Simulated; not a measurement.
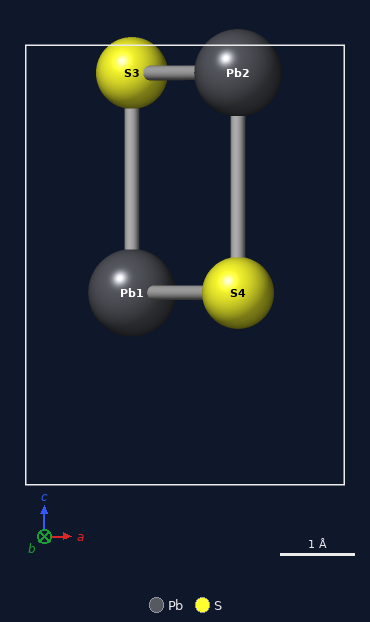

Figure 1. The starting structure (ball-and-stick view of the cell of the calculation, along the b axis; atoms are numbered from 1 in the order of the input). An atom can appear more than once, as a periodic image. Near neighbours in the periodic cell (some may lie outside the picture): Pb has 5 S at 2.90 to 3.01 Å; S has 5 Pb at 2.90 to 3.01 Å.

# Geometry relaxation, with input and output: PbS

System: PbS (4 atoms in the cell).
Method: DFT PBE, scalar-relativistic, plane waves, PAW, no spin polarisation.

The structure was made by a generator, so it may or may not be a known phase. Figures and captions count atoms from 1; the log counts them from 0 in places.

The input
```yaml
crystal:
  lattice:
    - [5.0312445844, 0.0, 0.0]
    - [-2.5156222922, 4.3571856227, 0.0]
    - [0.0, 0.0, 6.0219463977]
  atoms:
    - { symbol: Pb, position: [0.3333333333, 0.6666666667, 0.4367175555] }
    - { symbol: Pb, position: [0.6666666667, 0.3333333333, 0.9367175555] }
    - { symbol: S, position: [0.3333333333, 0.6666666667, 0.9364173745] }
    - { symbol: S, position: [0.6666666667, 0.3333333333, 0.4364173745] }
basis:
  ecutwfc: 420
kpoints:
  mp_grid: { grid: [6, 6, 6] }
hamiltonian:
  xc: pbe
scf:
  occupations: { method: fixed }
output:
  forces: true
  stress: true
  eigenvalues: true
relax:
  adjacent_minimum: "off"
  f_tol: 0.001
  max_steps: 60
  cell: { stress_tol: 0.01 }
```

Machine: 1 thread of Intel Xeon @ 2.50GHz (Skylake/Cascade Lake), 189 GiB of memory available, shared host.

Command:
```bash
dft run input.yaml --threads 1 --pin off --max-ram 2560MiB --backend cpu --events-out ev --progress --plain --runs-dir out
```

Output
```
Engine: dft, x86_64-unknown-linux-gnu
Pseudopotentials: kind: paw
Pseudopotential: Pb, paw, valence charge 14, recommended cutoff 420 eV (normal), Pb.paw
Pseudopotential: S, paw, valence charge 6, recommended cutoff 420 eV (normal), S.paw
Functional definition: PBE
  parameter kappa = 0.804
  parameter beta = 0.06672455060314922
  exchange = pbe_x(kappa = kappa, mu = beta*pi^2/3)
  correlation = pbe_c(beta = beta)
Crystal: 4 atoms, lattice volume = 132.014 Å³
Basis set: ecut = 420 eV, 2595 PW (Γ), exchange–correlation on 72×72×90 points (8 copies of the dense FFT grid, shifted against one another)
Bands: 24, of which v1, the nominal top of the filled ones, is band 20 counted from 1 (19 counted from 0)
Symmetry: 12 space group operations
Space group: P63mc (ITA 186), of the structure as read, at distance tolerance 5.1e-5 Å
k-points: 28 of 216 (time reversal used)
Non-local potential: Pb, projectors of the file, l = 0: 2, l = 1: 2, l = 2: 2, l = 3: 2
Non-local potential: S, projectors of the file, l = 0: 2, l = 1: 2, l = 2: 2
PAW form: soft (Blöchl's): semilocal exchange-correlation on the pseudo side does not see the compensation charge
PAW one-centre angular grid: Pb, 590 points (default); XC on 64 Gauss nodes
PAW one-centre angular grid: S, 110 points (default); XC on 64 Gauss nodes
Initial density: superposition of atomic densities (neutral atoms: chi_scale 0, normalization atom), corrected by the library's trained network
Initial wavefunctions: pseudopotential atomic-orbital guess
Functional: x = pbe(κ = 0.804, μ = 0.2195149727645171), c = pbe(β = 0.06672455060314922)
SCF iter   1: F=—  HF=-25618.845345 eV  |F-HF|=—  |Δ(HF+E_count)|=         —  Δρ=1.46e-3  dr2=6.58e-3  ethr=1.77e-3  ⟨swp⟩=4.9  Hψ=2705  notcnv=0  defer=52
preconditioner: auto → Resta (q_TF=auto, 2.236 Å⁻¹)  ε∞=3.2  [insulator: Δε(μ)=1.472 eV  Ē_g=13.777 eV  n_scr=22 (ndim 8)  ℏωp=20.4 eV  f_vac=0.126  ε∞_Penn≈3.2]
SCF iter   2: F=—  HF=-25618.842704 eV  |F-HF|=—  |Δ(HF+E_count)|=   2.64e-3  Δρ=6.44e-4  dr2=1.15e-3  ethr=1.64e-5  ⟨swp⟩=3.0  Hψ=1491  notcnv=0  defer=54
SCF iter   3: F=—  HF=-25618.843090 eV  |F-HF|=—  |Δ(HF+E_count)|=   3.86e-4  Δρ=2.79e-4  dr2=2.94e-4  ethr=2.87e-6  ⟨swp⟩=2.1  Hψ=898  notcnv=0  defer=54
SCF iter   4: F=—  HF=-25618.843307 eV  |F-HF|=—  |Δ(HF+E_count)|=   2.17e-4  Δρ=8.04e-5  dr2=1.99e-5  ethr=7.35e-7  ⟨swp⟩=2.0  Hψ=960  notcnv=0  defer=52
SCF iter   5: F=—  HF=-25618.843297 eV  |F-HF|=—  |Δ(HF+E_count)|=   1.03e-5  Δρ=3.26e-5  dr2=1.61e-6  ethr=4.97e-8  ⟨swp⟩=2.8  Hψ=1180  notcnv=0  defer=18
SCF iter   6: F=-25618.843307 eV  HF=-25618.843306 eV  |F-HF|=3.77e-7  |Δ(HF+E_count)|=   9.55e-6  Δρ=4.79e-6  dr2=3.26e-8  ethr=2.50e-10  ⟨swp⟩=6.7  Hψ=4040  notcnv=0
SCF 1 converged in 6 iterations: F = -25618.843307 eV  dr2 = 3.26e-8
  greatest PAW one-centre occupation: 0.982 electrons in one spin orbital (limit 2), on the Pb atom at site 0 (counted from 0), in its partial waves of l = 2
relax step   1: F+E_penalty+E_count = -25618.84330651 eV  Δ(F+E_penalty+E_count) = +0.000e0 eV  max|allowed force component| = 2.349e-4 eV/Å  Δτ_max = 0.0000 Å  P = -0.004 GPa  Ω = 132.014 Å³  (6 SCF iters, dr2 threshold 1.00e-7 eV, accepted)
Initial density: handed on by an earlier stage of this run
Initial wavefunctions: pseudopotential atomic-orbital guess (no wavefunctions were taken with the density)
iter 1 solved again at ethr=1.71e-7 eV; its pass at ethr=3.10e-3 eV (dr2=6.85e-5 eV) is discarded
SCF iter   1: F=—  HF=-25618.843350 eV  |F-HF|=—  |Δ(HF+E_count)|=         —  Δρ=4.61e-6  dr2=2.92e-8  ethr=1.71e-7  ⟨swp⟩=3.1  Hψ=4747  notcnv=0  defer=52
eigensolver tolerance schedule: the retry pair's looser diagonalisation over-reported the residual by 2346.85 of it (diagonalisation noise at 0.15 of the residual, at the tolerance the schedule requests for it); recorded, not acted on — ethr = c·dr2/N_el stays at c = 1.0e-1
preconditioner: auto → Resta (q_TF=auto, 2.236 Å⁻¹)  ε∞=3.2  [insulator: Δε(μ)=1.447 eV  Ē_g=13.773 eV  n_scr=22 (ndim 8)  ℏωp=20.4 eV  f_vac=0.135  ε∞_Penn≈3.2]
SCF iter   2: F=—  HF=-25618.843306 eV  |F-HF|=—  |Δ(HF+E_count)|=   4.34e-5  Δρ=3.05e-6  dr2=1.42e-8  ethr=7.29e-11  ⟨swp⟩=2.5  Hψ=1277  notcnv=0  defer=45
SCF iter   3: F=—  HF=-25618.843307 eV  |F-HF|=—  |Δ(HF+E_count)|=   2.17e-7  Δρ=1.68e-6  dr2=4.85e-9  ethr=3.55e-11  ⟨swp⟩=2.8  Hψ=1286  notcnv=0  defer=45
SCF iter   4: F=—  HF=-25618.843307 eV  |F-HF|=—  |Δ(HF+E_count)|=   1.45e-9  Δρ=8.45e-7  dr2=1.21e-9  ethr=1.21e-11  ⟨swp⟩=2.2  Hψ=807  notcnv=0  defer=45
SCF iter   5: F=—  HF=-25618.843307 eV  |F-HF|=—  |Δ(HF+E_count)|=   1.36e-9  Δρ=3.93e-7  dr2=2.44e-10  ethr=3.02e-12  ⟨swp⟩=2.0  Hψ=1232  notcnv=0  defer=45
SCF iter   6: F=—  HF=-25618.843307 eV  |F-HF|=—  |Δ(HF+E_count)|=  3.64e-11  Δρ=2.07e-7  dr2=7.59e-11  ethr=1.00e-12  ⟨swp⟩=1.9  Hψ=887  notcnv=0  defer=45
SCF iter   7: F=—  HF=-25618.843307 eV  |F-HF|=—  |Δ(HF+E_count)|=  1.09e-11  Δρ=5.39e-8  dr2=3.85e-12  ethr=1.00e-12  ⟨swp⟩=1.0  Hψ=672  notcnv=0  defer=45
SCF iter   8: F=-25618.843307 eV  HF=-25618.843307 eV  |F-HF|=1.46e-11  |Δ(HF+E_count)|=  3.64e-12  Δρ=1.66e-8  dr2=3.57e-13  ethr=1.00e-12  ⟨swp⟩=8.6  Hψ=3794  notcnv=0
SCF 2 converged in 8 iterations: F = -25618.843307 eV  dr2 = 3.57e-13
  greatest PAW one-centre occupation: 0.982 electrons in one spin orbital (limit 2), on the Pb atom at site 1 (counted from 0), in its partial waves of l = 2
relax step   2: F+E_penalty+E_count = -25618.84330658 eV  Δ(F+E_penalty+E_count) = -7.630e-8 eV  max|allowed force component| = 2.346e-4 eV/Å  Δτ_max = 0.0000 Å  P = -0.004 GPa  Ω = 132.014 Å³  stress off target by 6.86e-3 GPa  SCF on the basis re-selected at this cell (its energy is not comparable with the rows above)  (8 SCF iters)
```

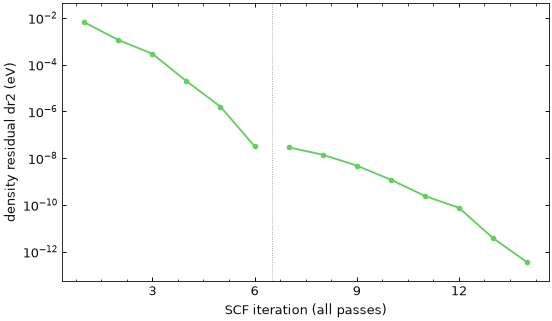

Figure 2. Convergence of the self-consistent field: density residual dr2 against the SCF iteration. The dotted lines part the SCF passes of the relaxation: geometry steps, rejected trials and re-solves on a re-selected basis. The passes take 6 and 8 iterations.

```
basis re-selected at this cell: Δ(F+E_penalty+E_count) = -7.630e-8 eV, ΔP = -0.000 GPa vs the last step (what re-selecting the basis moved, of the pressure what is left beyond the Pulay correction that the steps carried, after the strain that the cell walked since its last selection, with what the two solves' SCF thresholds leave and, on support functions, any second-order correction that the steps lacked; it is no measure of the basis error at this ecutwfc). This SCF's stress stands 6.86e-3 GPa from its target on what of the cell is left free (relax.cell.stress_tol is 1.00e-2 GPa) and its largest allowed force component is 2.35e-4 eV/Å (relax.f_tol is 1.00e-3 eV/Å): within both
SCF converged after 8 iterations
Free energy (F): -25618.843307 eV
Harris-Foulkes:  -25618.843307 eV  (|F-HF|=1.46e-11)
Internal energy: -25618.843307 eV  (E = F + TS)
E sigma→0 (E₀):  -25618.843307 eV
Fermi energy:    5.596486 eV
--- Per-component energies (eV) ---
  E_band       = -213.041656
  E_kinetic    = 784.894635
  E_local      = -3026.929943  (includes V_loc(G=0)·N_el)
  E_nonlocal   = 756.798912
  E_hartree    = 1190.888963
  E_xc         = -635.751152
  E_vxc        = -439.077432  (∫ρ·V_xc dr)
  E_paw        = -22006.549587  (= ΣΔE_a)
  E_vpaw       = -670.505858  (= ΣTr[D̂ρ^β])
  E_aug_tail   = 0.000101  (compensation charges beyond the density's cutoff)
  E_ewald      = -2682.195236
  E_smearing   = -0.000000  (= −TS)
  E_closure    = -0.000000  (closes the sum)
  Σ components = -25618.843307   (vs F -25618.843307, Δ=0.00e0)
--- Forces (eV/Å), atoms counted from 1 ---
  atom   1  Pb     0.00000000     0.00000000    -0.00023482
  atom   2  Pb     0.00000000    -0.00000000    -0.00023482
  atom   3  S      0.00000000     0.00000000     0.00023448
  atom   4  S      0.00000000    -0.00000000     0.00023448
  max |Σ_I F_I| component: 6.79e-7 eV/Å
--- Stress (GPa, compression-positive) ---
       -0.003055       0.000000      -0.000000
        0.000000      -0.003055      -0.000000
       -0.000000      -0.000000      -0.006863
  P = ⅓ Tr σ = -0.0043 GPa (-0.043 kbar)
--- Band table (eV; the first three rows and the last of 28) ---
  k-point 0: bands = ["-11.1360", "-11.0554", "-11.0554", "-11.0548", "-11.0548", "-11.0524", "-11.0524", "-11.0260", "-11.0065", "-11.0065", "-7.2422", "-5.8584", "-1.3248", "-0.3444", "1.2058", "2.6679", "2.6679", "3.7691", "3.7979", "3.7979", "7.6566", "7.6566", "8.9657", "8.9657"]
  k-point 1: bands = ["-11.1252", "-11.0631", "-11.0631", "-11.0577", "-11.0577", "-11.0412", "-11.0412", "-11.0294", "-11.0074", "-11.0074", "-7.1719", "-5.9767", "-1.4445", "-0.5666", "1.7372", "2.7412", "2.7412", "3.7255", "3.7255", "4.1473", "7.6469", "7.6469", "8.7714", "8.7714"]
  k-point 2: bands = ["-11.0978", "-11.0677", "-11.0677", "-11.0628", "-11.0628", "-11.0419", "-11.0285", "-11.0285", "-11.0107", "-11.0107", "-6.9657", "-6.2798", "-1.5291", "-1.0072", "2.9452", "2.9452", "2.9696", "3.5197", "3.5197", "4.8026", "7.7073", "7.7073", "8.2353", "8.3493"]
  k-point 27: bands = ["-11.0744", "-11.0744", "-11.0546", "-11.0546", "-11.0491", "-11.0491", "-11.0273", "-11.0273", "-11.0234", "-11.0234", "-6.1851", "-6.1851", "-2.7039", "-2.7039", "2.1889", "2.1889", "4.2471", "4.2471", "5.5965", "5.5965", "7.0438", "7.0438", "8.3920", "8.3920"]
--- Relaxed structure (1 steps of the walk, 1 accepted, 1 SCFs on fresh bases) ---
  F+E_penalty+E_count = -25618.84330658 eV   max|allowed force component| = 2.346e-4 eV/Å   (the final SCF, on the basis selected at the relaxed cell)
  cell:  # Å, volume = 132.0135 Å³
    - [5.031244584375012, 0.0, 0.0]
    - [-2.515622292187506, 4.357185622721641, 0.0]
    - [0.0, 0.0, 6.0219463977]
  atoms:
    - { symbol: Pb, position: [0.3333333333333333, 0.6666666666666666, 0.4367175555] }
    - { symbol: Pb, position: [0.6666666666666665, 0.3333333333333333, 0.9367175555000001] }
    - { symbol: S, position: [0.3333333333333333, 0.6666666666666666, 0.9364173745] }
    - { symbol: S, position: [0.6666666666666665, 0.3333333333333333, 0.43641737450000007] }
```

Trajectory as extended XYZ (Å, eV, eV/Å), 2 frames, from step=1 to step=2
```
4
Lattice="5.0312 0.0000 0.0000 -2.5156 4.3572 0.0000 0.0000 0.0000 6.0219" Properties=species:S:1:pos:R:3:forces:R:3 step=1 energy=-25618.84331 pressure_GPa=-0.00
Pb    0.0000    2.9048    2.6299    0.0000   0.0000  -0.0002
Pb    2.5156    1.4524    5.6409    0.0000   0.0000  -0.0002
S     0.0000    2.9048    5.6391    0.0000   0.0000   0.0002
S     2.5156    1.4524    2.6281    0.0000   0.0000   0.0002
4
Lattice="5.0312 0.0000 0.0000 -2.5156 4.3572 0.0000 0.0000 0.0000 6.0219" Properties=species:S:1:pos:R:3:forces:R:3 step=2 energy=-25618.84331 pressure_GPa=-0.00
Pb    0.0000    2.9048    2.6299    0.0000   0.0000  -0.0002
Pb    2.5156    1.4524    5.6409    0.0000   0.0000  -0.0002
S     0.0000    2.9048    5.6391    0.0000   0.0000   0.0002
S     2.5156    1.4524    2.6281    0.0000   0.0000   0.0002
```

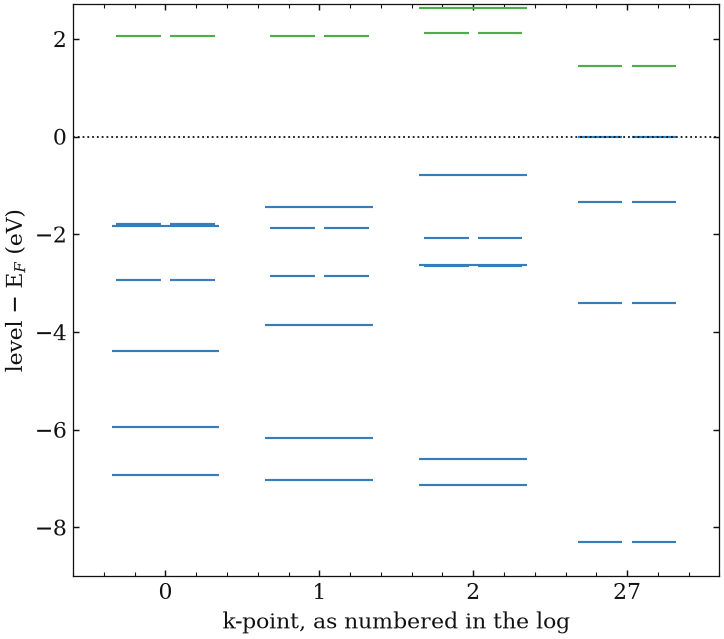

Figure 3. Kohn–Sham levels near the Fermi level (dotted) at the few k-points that the log prints; levels within 0.02 eV of each other stand side by side. Among these points the highest filled and lowest empty levels are 1.45 eV apart, which is the gap on the mesh.

Results in brief

- outcome: converged
- space group (tolerance 0.01 Å): P6₃/mmc (194)
- electrons treated: 40
- free energy: −25618.8433 eV
- Fermi energy: 5.596 eV
- gap on the k-point mesh: 1.45 eV
- pressure: 0.00 GPa
- final volume: 132.01 Å³
- largest force (length of the vector) at the end: under 0.001 eV/Å
- final cell: a = 5.031 Å, b = 5.031 Å, c = 6.022 Å, α = 90.00°, β = 90.00°, γ = 120.00°
- wall time: 32 s
- peak memory: 0.4 GiB

Notes

Spin–orbit coupling is left out, which matters for Pb.
